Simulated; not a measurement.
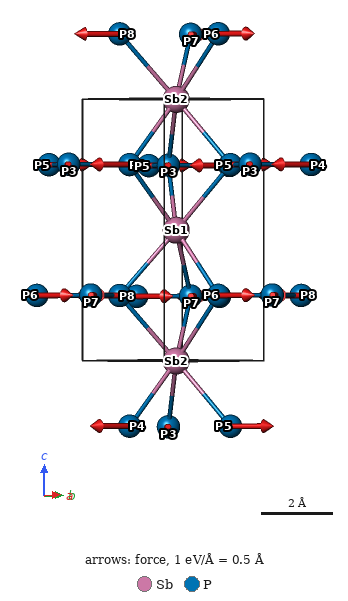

Starting geometry of crystalline SbP3 (a generated structure, set up in P-6c2) (coarse preliminary run) with the computed forces as red arrows. The picture is a ball-and-stick view of the cell of the calculation, seen from a free direction.

Theory: DFT PBE, scalar-relativistic, plane waves, PAW.

The input:
```yaml
crystal:
  lattice:
    - [5.14036937, 0.0, 0.0]
    - [-2.57018468, 4.45169046, 0.0]
    - [0.0, 0.0, 7.39872388]
  atoms:
    - { symbol: Sb, position: [0.33333333, 0.66666667, 0.5] }
    - { symbol: Sb, position: [0.33333333, 0.66666667, 0.0] }
    - { symbol: P, position: [0.08915166, 0.78869931, 0.75] }
    - { symbol: P, position: [0.21130069, 0.30045235, 0.75] }
    - { symbol: P, position: [0.69954765, 0.91084834, 0.75] }
    - { symbol: P, position: [0.69954765, 0.78869931, 0.25] }
    - { symbol: P, position: [0.21130069, 0.91084834, 0.25] }
    - { symbol: P, position: [0.08915166, 0.30045235, 0.25] }
basis:
  ecutwfc: 420
kpoints:
  mp_grid: { grid: [6, 6, 4] }
hamiltonian:
  xc: pbe
scf:
  occupations: { method: gaussian, width: 0.1 }
  lower_state_search: "off"
output:
  forces: true
  stress: true
  eigenvalues: true
relax:
  adjacent_minimum: "off"
  f_tol: 0.04
  max_steps: 70
  cell: { stress_tol: 0.4 }
```

Launched with:
```bash
dft run input.yaml --threads 1 --pin off --max-ram 2560MiB --backend cpu --events-out ev --progress --plain --runs-dir out
```

> Is this structure relaxed? If not, where do the atoms go?

It isn't relaxed: the largest force vector, on P atoms, is 2.75 eV/Å. The final displacements have little in common with the starting forces (cosine between the two patterns 0.23). After 10 accepted moves (13 points after the start) the energy has fallen by 529 meV per atom. Largest force component: 2.7 eV/Å at the start, 0.0021 eV/Å at the end. Pressure: 18.77 GPa at the start and 0.15 GPa at the end. The line search rejected the trial step at point 6 of the run, counted from 0. At 2 points the geometry stayed and the basis and grid were re-selected for the new cell (energy shift of 10.8 meV per atom at most each time). The largest moves relative to the cell, 0.34 Å, are those of P3, P4, P5, P6, P7 and P8. P8 goes along [2 −1 0]. Sb stays in place. The drawn cell changes as follows: a = b 5.140 → 5.319 Å (+3.5 %), c 7.399 → 8.948 Å (+20.9 %); the volume changes by +29.5 %. Near-neighbour distances that change, for instance: Sb1–P3 2.485 → 2.876 Å, P3–P4 2.380 → 2.188 Å. Among the angles between lasting bonds that change: P3–Sb1–P8 128.1° → 143.0°, P3–Sb1–P6 154.8° → 143.7°, Sb1–P3–P4 113.1° → 122.7°. The space group, which depends on the tolerance, stays P-6c2 (No. 188).

Run time: the PBE cell relaxation behind this (8 atoms in its input) took 3.7 min of wall time on one thread of Arm Neoverse V1, with a peak memory of 0.45 GiB. The host was shared, and the program was a development build.
